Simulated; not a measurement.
# AlN in GaN: predicting the transmission of holes through a thicker layer

Set-up. Plane waves with PAW datasets, PBE. A layer of AlN (zinc blende 001) is set into GaN (zinc blende 001), which serves as both leads, on a net of side 3.217 Å (strains of 0.0 % for the lead and +3.4 % for the layer, against typed lattice constants near PBE's), with spacings from relaxations of each crystal; the joins are as laid, not relaxed. T is the transmission of one spin for holes 0.15 eV into the lead's valence band (from the first grid energy with a channel), at the zone centre across the current, summed over the channels open there; d is the cell's length less the lead's stretch. The valence offset, layer less lead, is −0.72 eV between the band edges, whatever their valley.

The runs shown:

| stack (planes) | d (Å) | T |
| --- | --- | --- |
| GaN 16 / AlN 2 | 2.17 | 1.39 |
| GaN 16 / AlN 4 | 4.28 | 0.558 |
| GaN 16 / AlN 6 | 6.40 | 0.262 |
| GaN 16 / AlN 8 | 8.52 | 0.129 |
| GaN 16 / AlN 10 | 10.63 | 0.0602 |
| GaN 16 / AlN 12 | 12.75 | 0.0282 |
| GaN 16 / AlN 14 | 14.87 | 0.0129 |

Q: A further stack, GaN 16 / AlN 16, has d = 16.99 Å. Fit T ∝ exp(−βd) to the rows shown and predict its T.

Working: Take y = ln T: 0.33, −0.58, −1.34, −2.05, −2.81, −3.57 and −4.35. The means are d = 8.52 Å and y = −2.05; Σ(Δd Δy) = −45.47 and Σ(Δd)² = 125.46, so the slope is −0.362 Å⁻¹ (β = 0.362 Å⁻¹). At d = 16.99 Å, y = −2.05 − 0.362 × 8.47 = −5.12, or T = 5.96e−3.

Check: The run gave T = 5.95e−3. The prediction is 1 times that, a miss under 10 %.

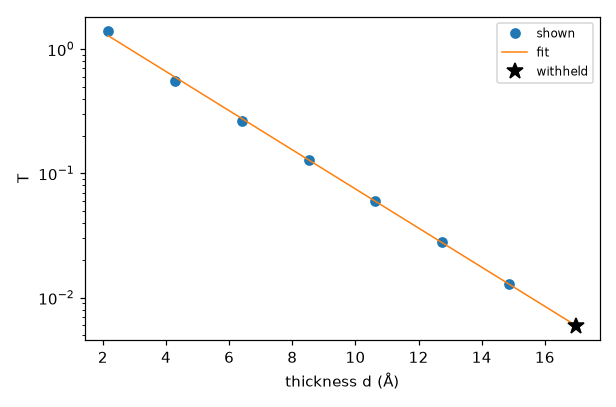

Fit and withheld run.

**Limits.** The energy is tied to a grid of 0.06 eV, and to each cell's own Fermi level, so its depth in the band drifts by up to a step between stacks, which bends ln T. Semilocal functionals make gaps too small, often by an eV or more, which enters masses, offsets and β. No spin-orbit coupling. Series are chosen for lead steps under 40 meV (30 for wells), a barrier that blocks and a steady trend in the rows shown; the data set holds 236 series of this kind, and not all pass.

Measured cost of this study's runs, whether or not they are used above (PBE), all on 8 threads of Arm Neoverse V2, shared host:

| run | formula | atoms | k-mesh | cutoff | runs | wall time |
| --- | --- | --- | --- | --- | --- | --- |
| cell relaxation | GaN; AlN | 4 | 8×8×6 | 420 eV | 2 | 1.9 to 2.2 s each |
| SCF and bands | GaN; AlN | 4 | 8×8×6 | 420 eV | 2 | 1.1 to 1.8 s each |
| SCF and transmission | various | 18 to 32 | 8×8×1 | 420 eV | 8 | 9.3 to 27 s each |
| SCF, transmission and DOS | AlGaN2 | 32 | 8×8×1 | 420 eV | 1 | 24 s |
| align-bands (post-processing) | AlGaN2 | 32 | – | – | 1 | 0.07 s |
| relaxation of atoms | AlGaN2 | 32 | 8×8×1 | 420 eV | 1 | 37 s |
